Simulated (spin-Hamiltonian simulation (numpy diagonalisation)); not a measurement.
# A muon and two ¹⁹F nuclei

Without an applied field, a muon's spin precesses in the fields of nearby nuclear moments. The curve is computed for a muon at rest with two ¹⁹F nuclei on opposite sides at 1.26 and 1.51 Å, averaged over a powder.

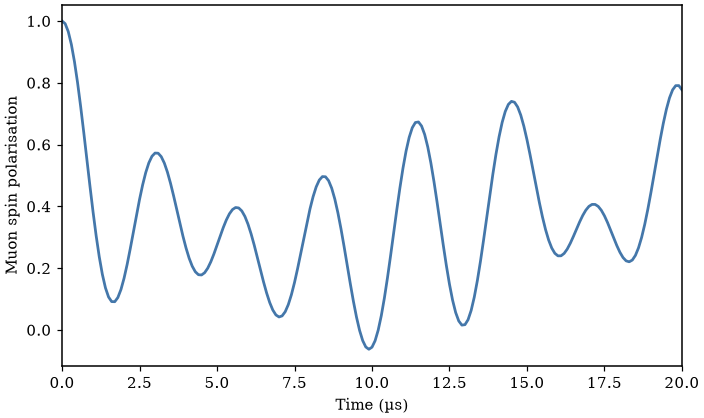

The polarisation first falls to 0.09 at 1.7 µs. Several frequencies overlap in the signal; the strongest parts are near 0.35 and 0.26 MHz. They scale with the dipolar frequency (μ₀/4π) h γ_μ γ_n / r³, 0.181 MHz for the nearest ¹⁹F nucleus, and so with 1/r³: the signal measures the distance to them. For this arrangement of nuclei a share of 0.35 doesn't oscillate.
